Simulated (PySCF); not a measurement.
# C6H7N3: runs on many settings

Aim: see how C6H7N3 (`C=Cc1nnncc1C`) answers to the choice of functional, basis, grid and SCF options, and what happens with inputs that are wrong on purpose.

The runs use PySCF 2.14.0, with density-fitted response routines of our own; the level of theory stands in each step. All values are computed, except where a source is named. Atoms count from 0, in the outputs and in this text.

## 1. The molecule as given

16 atoms, charge 0, multiplicity 1; geometry from: GFN2-xTB.

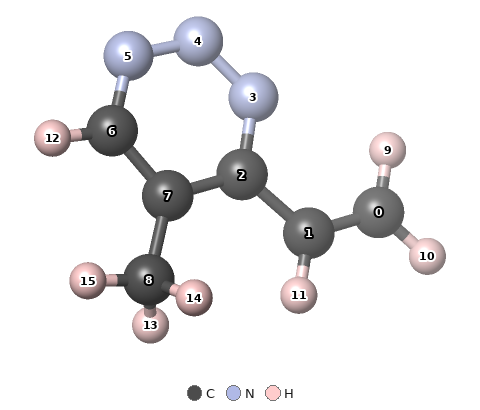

The starting geometry (carbon dark grey, nitrogen light blue, hydrogen pink), atoms numbered; sticks join atoms by distance.

## 2. J couplings: B3LYP/6-311G**

What the job is given:

```
{"job": {"kind": "j", "xc": "B3LYP", "basis": "6-311G**", "scf": {"max_cycle": 3}}, "charge": 0, "multiplicity": 1}
C     -2.786221     0.002664    -0.012132
C     -1.542176    -0.448252     0.102431
C     -0.379467     0.416394    -0.048578
N     -0.608801     1.707594    -0.315439
N      0.350098     2.545892    -0.464795
N      1.591702     2.199487    -0.368649
C      1.906564     0.939801    -0.106594
C      0.944064    -0.047930     0.073315
C      1.308268    -1.463437     0.367681
H     -2.971365     1.041717    -0.224471
H     -3.637344    -0.646300     0.101963
H     -1.342975    -1.488771     0.314952
H      2.965339     0.723779    -0.040797
H      0.883772    -1.775151     1.321341
H      0.921629    -2.124671    -0.406997
H      2.389316    -1.573871     0.413453
```

Level: B3LYP/6-311G** indirect spin-spin coupling, non-relativistic, gas phase.

The run is started by

```
$ OMP_NUM_THREADS=1 python probes_run.py task.json out
```

The driver reads the jobs from task.json and runs them one after another.

Log:

```text
final grid: 137832 points
cycle   1  E = -397.0609770941  dE =  1.577e+00  |g| = 4.778e-01  |ddm| = 3.726e+00
cycle   2  E = -397.0542798285  dE =  6.697e-03  |g| = 5.014e-01  |ddm| = 1.068e+00
cycle   3  E = -397.1095087985  dE = -5.523e-02  |g| = 1.289e-01  |ddm| = 4.941e-01
SCF not converged, last energy = -397.1095087985
```

Run time: 11 s. Hardware: 1 thread of Intel Xeon Platinum 8488C, shared host; peak memory 0.74 GiB.

Diagnosis: The cap of 3 cycles ended the SCF at a gradient of 1.3e-01. The remedy is to raise the cap. Numbers printed on the way are no properties of the molecule.

## 3. Nuclear shieldings: CAM-B3LYP/pcSseg-1

Settings changed since step 2:

```diff
@@ -1,2 +1,2 @@
-{"job": {"kind": "j", "xc": "B3LYP", "basis": "6-311G**", "scf": {"max_cycle": 3}}, "charge": 0, "multiplicity": 1}
+{"job": {"kind": "nmr", "xc": "CAM-B3LYP", "basis": "pcSseg-1", "pop": true}, "charge": 0, "multiplicity": 1}
 C     -2.786221     0.002664    -0.012132
```

With the program's defaults for keys left out, this is: GIAO CAM-B3LYP/pcSseg-1 NMR shielding, non-relativistic, gas phase.

Log:

```text
coarse grid: 14048 points
cycle   1  E = -396.6473415832  dE =  1.873e+00  |g| = 4.477e-01  |ddm| = 4.048e+00
cycle   2  E = -396.6690393952  dE = -2.170e-02  |g| = 3.507e-01  |ddm| = 9.331e-01
cycle   3  E = -396.6926933959  dE = -2.365e-02  |g| = 1.043e-01  |ddm| = 4.085e-01
cycle   4  E = -396.6949069778  dE = -2.214e-03  |g| = 3.467e-02  |ddm| = 1.009e-01
cycle   5  E = -396.6951733066  dE = -2.663e-04  |g| = 1.071e-02  |ddm| = 4.721e-02
cycle   6  E = -396.6951999769  dE = -2.667e-05  |g| = 4.036e-03  |ddm| = 1.250e-02
cycle   7  E = -396.6952034096  dE = -3.433e-06  |g| = 7.778e-04  |ddm| = 3.778e-03
final grid: 137832 points
cycle   8  E = -396.7672202367  dE = -3.248e-05  |g| = 3.656e-03  |ddm| = 2.655e-02
cycle   9  E = -396.7672216433  dE = -1.407e-06  |g| = 2.920e-03  |ddm| = 6.519e-03
cycle  10  E = -396.7672235435  dE = -1.900e-06  |g| = 5.223e-04  |ddm| = 2.261e-03
cycle  11  E = -396.7672235933  dE = -4.974e-08  |g| = 2.428e-04  |ddm| = 6.782e-04
cycle  12  E = -396.7672236061  dE = -1.285e-08  |g| = 6.916e-05  |ddm| = 3.159e-04
cycle  13  E = -396.7672236073  dE = -1.206e-09  |g| = 1.109e-05  |ddm| = 8.272e-05
cycle  14  E = -396.7672236074  dE = -4.991e-11  |g| = 6.204e-06  |ddm| = 2.302e-05
converged SCF energy = -396.7672236074

GIAO shielding tensors (ppm)
atom      isotropic    diamagn.    paramagn.     s11        s22        s33       span
  0 C       45.694     251.657    -205.963    -77.826     38.403    176.504    254.330
  1 C       48.288     256.289    -208.001    -75.301     65.600    154.565    229.865
  2 C       24.093     253.322    -229.230   -101.187     16.721    156.745    257.932
  3 N     -162.452     328.696    -491.147   -516.706   -218.513    247.863    764.569
  4 N     -269.145     312.695    -581.840   -756.247   -253.492    202.302    958.549
  5 N     -176.222     327.075    -503.297   -526.215   -245.687    243.236    769.451
  6 C       25.324     247.098    -221.774   -107.532     46.116    137.389    244.921
  7 C       52.127     267.298    -215.171    -52.948     28.807    180.522    233.469
  8 C      168.720     245.996     -77.276    157.332    165.642    183.186     25.853
  9 H       23.420      31.079      -7.659     21.252     21.909     27.100      5.848
 10 H       25.388      28.277      -2.889     22.544     24.894     28.727      6.183
 11 H       24.743      33.483      -8.739     21.639     21.752     30.838      9.198
 12 H       22.821      30.549      -7.728     19.071     19.707     29.684     10.612
 13 H       29.280      29.637      -0.357     24.718     28.137     34.984     10.265
 14 H       29.279      29.759      -0.479     24.722     28.131     34.985     10.263
 15 H       29.715      29.036       0.679     24.956     28.511     35.677     10.720
```

Wall time 58 s (1 thread of Intel Xeon Platinum 8488C, shared host); peak memory 0.94 GiB.

Shifts follow as δ = σ(reference) − σ, with reference shieldings (ppm) from runs at the same level and on the same kind of geometry: 1H TMS 31.78, 13C TMS 185.1, 15N NH3 269.4. The references are single molecules in the gas phase, so shifts against H2O, NH3, PH3, H3PO4 or CFCl3 are not on the usual liquid scales and can be off by tens of ppm. Atoms listed in one row are averaged.

| atoms | environment | σ (ppm) | δ (ppm) |
| --- | --- | --- | --- |
| C2 | substituted aromatic carbon next to a ring nitrogen | 24.1 | 161.0 |
| C6 | aromatic CH next to a ring nitrogen | 25.3 | 159.8 |
| C0 | terminal =CH2 carbon | 45.7 | 139.4 |
| C1 | alkene CH | 48.3 | 136.8 |
| C7 | substituted aromatic carbon | 52.1 | 133.0 |
| C8 | methyl carbon on an aromatic ring | 168.7 | 16.4 |
| H12 | hydrogen on an aromatic CH next to a ring nitrogen | 22.82 | 8.96 |
| H9 | hydrogen on a terminal =CH2 carbon | 23.42 | 8.36 |
| H11 | hydrogen on an alkene CH | 24.74 | 7.03 |
| H10 | hydrogen on a terminal =CH2 carbon | 25.39 | 6.39 |
| H13, H14, H15 | hydrogen on a methyl carbon on an aromatic ring | 29.42 | 2.35 |
| N4 | pyridine-type ring nitrogen | -269.1 | 538.6 |
| N5 | pyridine-type ring nitrogen | -176.2 | 445.6 |
| N3 | pyridine-type ring nitrogen | -162.5 | 431.9 |

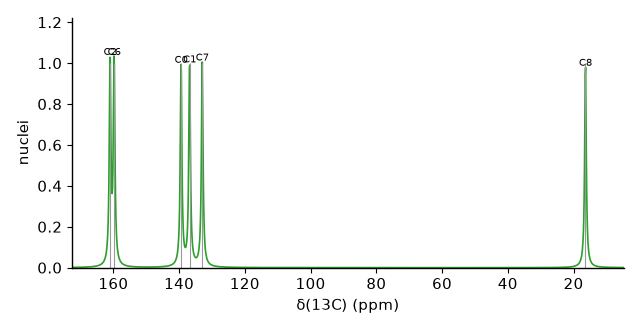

13C lines at the computed shifts, without couplings. Lines are broadened to a width of 0.58 ppm (Lorentzian).

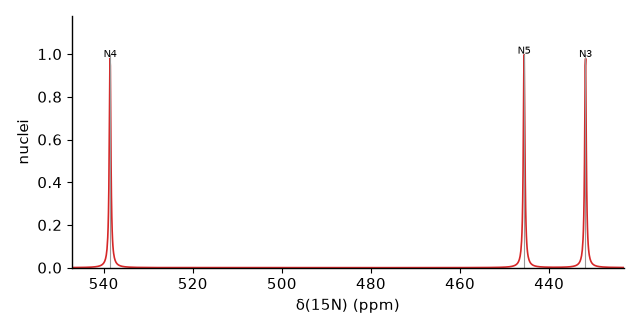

15N lines at the computed shifts, without couplings. Lines are broadened to a width of 0.43 ppm (Lorentzian).

The run also stored atomic charges by several schemes (e):

| atoms | Mulliken | IAO | Hirshfeld | ESP fit |
| --- | --- | --- | --- | --- |
| C0 | 0.00 | -0.24 | -0.06 | 0.03 |
| C1 | -0.23 | -0.17 | -0.05 | -0.90 |
| C2 | 0.27 | 0.13 | 0.07 | 1.13 |
| N3 | -0.29 | -0.18 | -0.09 | -0.41 |
| N4 | -0.01 | -0.02 | -0.05 | -0.06 |
| N5 | -0.24 | -0.18 | -0.12 | -0.49 |
| C6 | 0.26 | -0.01 | 0.02 | 0.61 |
| C7 | -0.47 | -0.01 | 0.02 | -0.32 |
| C8 | -0.03 | -0.42 | -0.10 | -0.80 |

Mulliken charges:

C0 0.00; C1 -0.23; C2 0.27; N3 -0.29; N4 -0.01; N5 -0.24; C6 0.26; C7 -0.47; C8 -0.03; H9 0.12; H10 0.10; H11 0.07; H12 0.08; H13 0.13; H14 0.13; H15 0.11

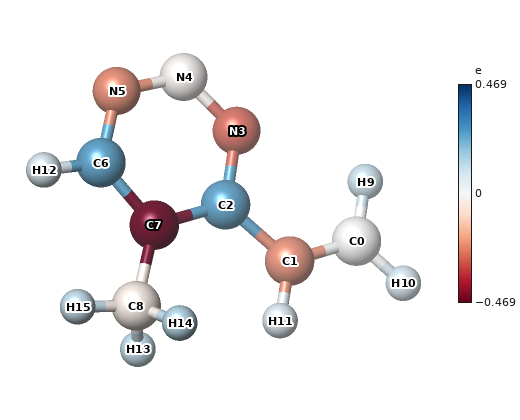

Mulliken charges, as colours on the atoms.

Mayer bond orders: C0–C1 1.97, C1–C2 1.08, C2–N3 1.41, N3–N4 1.42, N4–N5 1.36, N5–C6 1.48, C6–C7 1.40, C7–C8 1.06, C7–C2 1.24.

Ring of atoms C2, N3, N4, N5, C6, C7: NICS(0) -3.5, NICS(1) -10.8, NICS(1)zz -25.4 ppm (means of both faces).

## 4. Shielding tensors: X3LYP/def2-SVPD

Settings changed since step 3:

```diff
@@ -1,2 +1,2 @@
-{"job": {"kind": "nmr", "xc": "CAM-B3LYP", "basis": "pcSseg-1", "pop": true}, "charge": 0, "multiplicity": 1}
+{"job": {"kind": "nmr", "xc": "X3LYP", "basis": "def2-SVPD", "pop": false}, "charge": 0, "multiplicity": 1}
 C     -2.786221     0.002664    -0.012132
```

Level: GIAO X3LYP/def2-SVPD NMR shielding, non-relativistic, gas phase.

Log:

```text
coarse grid: 14048 points
cycle   1  E = -396.4486747377  dE =  1.516e+00  |g| = 4.416e-01  |ddm| = 9.736e+00
cycle   2  E = -396.4443295388  dE =  4.345e-03  |g| = 4.652e-01  |ddm| = 2.771e+00
cycle   3  E = -396.4939342946  dE = -4.960e-02  |g| = 1.139e-01  |ddm| = 1.250e+00
cycle   4  E = -396.4966333477  dE = -2.699e-03  |g| = 4.288e-02  |ddm| = 3.337e-01
cycle   5  E = -396.4970595871  dE = -4.262e-04  |g| = 1.166e-02  |ddm| = 1.083e-01
cycle   6  E = -396.4970850018  dE = -2.541e-05  |g| = 6.982e-03  |ddm| = 5.607e-02
cycle   7  E = -396.4970961816  dE = -1.118e-05  |g| = 1.321e-03  |ddm| = 2.202e-02
cycle   8  E = -396.4970966042  dE = -4.227e-07  |g| = 2.983e-04  |ddm| = 3.549e-03
final grid: 137832 points
cycle   9  E = -396.5638515350  dE = -5.507e-05  |g| = 4.856e-03  |ddm| = 2.179e-01
cycle  10  E = -396.5638516606  dE = -1.256e-07  |g| = 4.963e-03  |ddm| = 3.556e-02
cycle  11  E = -396.5638579422  dE = -6.282e-06  |g| = 6.255e-04  |ddm| = 1.491e-02
cycle  12  E = -396.5638580175  dE = -7.530e-08  |g| = 2.636e-04  |ddm| = 1.899e-03
cycle  13  E = -396.5638580303  dE = -1.277e-08  |g| = 1.063e-04  |ddm| = 6.811e-04
cycle  14  E = -396.5638580329  dE = -2.674e-09  |g| = 2.800e-05  |ddm| = 3.263e-04
cycle  15  E = -396.5638580331  dE = -1.647e-10  |g| = 1.223e-05  |ddm| = 9.435e-05
converged SCF energy = -396.5638580331

GIAO shielding tensors (ppm)
atom      isotropic    diamagn.    paramagn.     s11        s22        s33       span
  0 C       65.855     288.349    -222.495    -41.739     53.154    186.148    227.887
  1 C       63.662     275.780    -212.118    -46.231     74.483    162.734    208.965
  2 C       42.388     271.788    -229.400    -71.249     33.725    164.689    235.939
  3 N     -127.319     298.561    -425.880   -464.534   -169.053    251.629    716.163
  4 N     -222.537     263.892    -486.429   -679.286   -202.976    214.651    893.938
  5 N     -138.464     265.840    -404.305   -468.335   -192.594    245.537    713.872
  6 C       45.761     263.052    -217.291    -74.889     64.826    147.346    222.235
  7 C       67.450     290.023    -222.573    -24.208     41.478    185.079    209.287
  8 C      176.079     262.531     -86.452    164.659    173.592    189.985     25.326
  9 H       23.686      39.312     -15.626     22.104     22.458     26.496      4.391
 10 H       25.775      26.673      -0.899     22.996     25.512     28.815      5.819
 11 H       24.725      38.428     -13.702     20.929     22.172     31.076     10.146
 12 H       23.043      29.653      -6.610     18.813     20.071     30.244     11.431
 13 H       29.472      27.715       1.757     25.109     28.561     34.746      9.637
 14 H       29.472      28.268       1.204     25.113     28.555     34.747      9.634
 15 H       29.891      25.991       3.900     25.359     28.914     35.400     10.041
```

It took 67 s on 1 thread of Intel Xeon Platinum 8488C, shared host; peak memory 0.93 GiB.

Key values: δ C2 148.1, C6 144.7, C1 126.8, C0 124.6, H12 8.93, H9 8.29 ppm.

## 5. Shielding tensors: B97-2/pcSseg-1

Settings changed since step 4:

```diff
@@ -1,2 +1,2 @@
-{"job": {"kind": "nmr", "xc": "X3LYP", "basis": "def2-SVPD", "pop": false}, "charge": 0, "multiplicity": 1}
+{"job": {"kind": "nmr", "xc": "B97-2", "basis": "pcSseg-1", "pop": false, "scf": {"aux": "def2-universal-jkfit"}}, "charge": 0, "multiplicity": 1}
 C     -2.786221     0.002664    -0.012132
```

Method: GIAO B97-2/pcSseg-1 NMR shielding, non-relativistic, gas phase.

Log:

```text
final grid: 137832 points
cycle   1  E = -396.7814841401  dE =  1.588e+00  |g| = 4.347e-01  |ddm| = 4.090e+00
cycle   2  E = -396.7807839302  dE =  7.002e-04  |g| = 4.319e-01  |ddm| = 9.556e-01
cycle   3  E = -396.8215469315  dE = -4.076e-02  |g| = 1.150e-01  |ddm| = 4.699e-01
cycle   4  E = -396.8242719763  dE = -2.725e-03  |g| = 4.196e-02  |ddm| = 1.188e-01
cycle   5  E = -396.8246836731  dE = -4.117e-04  |g| = 1.205e-02  |ddm| = 5.129e-02
cycle   6  E = -396.8247118507  dE = -2.818e-05  |g| = 6.608e-03  |ddm| = 1.709e-02
cycle   7  E = -396.8247215092  dE = -9.658e-06  |g| = 1.179e-03  |ddm| = 6.004e-03
cycle   8  E = -396.8247218265  dE = -3.173e-07  |g| = 2.942e-04  |ddm| = 1.425e-03
cycle   9  E = -396.8247218403  dE = -1.381e-08  |g| = 1.355e-04  |ddm| = 3.496e-04
cycle  10  E = -396.8247218439  dE = -3.612e-09  |g| = 4.976e-05  |ddm| = 1.813e-04
cycle  11  E = -396.8247218445  dE = -5.740e-10  |g| = 1.718e-05  |ddm| = 6.410e-05
converged SCF energy = -396.8247218445

GIAO shielding tensors (ppm)
atom      isotropic    diamagn.    paramagn.     s11        s22        s33       span
  0 C       52.716     252.089    -199.374    -62.090     43.431    176.806    238.896
  1 C       54.376     256.586    -202.211    -60.687     68.099    155.716    216.403
  2 C       32.980     252.639    -219.660    -83.018     24.131    157.826    240.844
  3 N     -143.176     327.795    -470.971   -482.712   -197.363    250.547    733.260
  4 N     -241.950     311.011    -552.961   -696.693   -230.669    201.511    898.205
  5 N     -156.925     325.331    -482.256   -493.810   -221.483    244.519    738.328
  6 C       33.772     247.001    -213.230    -91.666     52.820    140.161    231.827
  7 C       59.977     266.852    -206.875    -35.378     33.619    181.691    217.069
  8 C      168.882     246.996     -78.115    158.272    165.068    183.306     25.033
  9 H       23.534      31.098      -7.564     21.398     22.110     27.094      5.696
 10 H       25.496      28.347      -2.852     22.757     25.061     28.669      5.911
 11 H       24.748      33.563      -8.815     21.789     21.813     30.642      8.853
 12 H       22.924      30.430      -7.506     19.163     19.914     29.694     10.531
 13 H       29.307      29.728      -0.422     24.766     28.171     34.984     10.218
 14 H       29.307      29.844      -0.538     24.769     28.165     34.986     10.216
 15 H       29.800      29.165       0.635     25.217     28.543     35.640     10.423
```

Run time: 42 s. Hardware: 1 thread of Intel Xeon Platinum 8488C, shared host; peak memory 0.81 GiB.

This run: δ C2 153.2, C6 152.4, C0 133.5, C1 131.8, H12 8.90, H9 8.29 ppm.

(Part 1 of 2 ends here.)
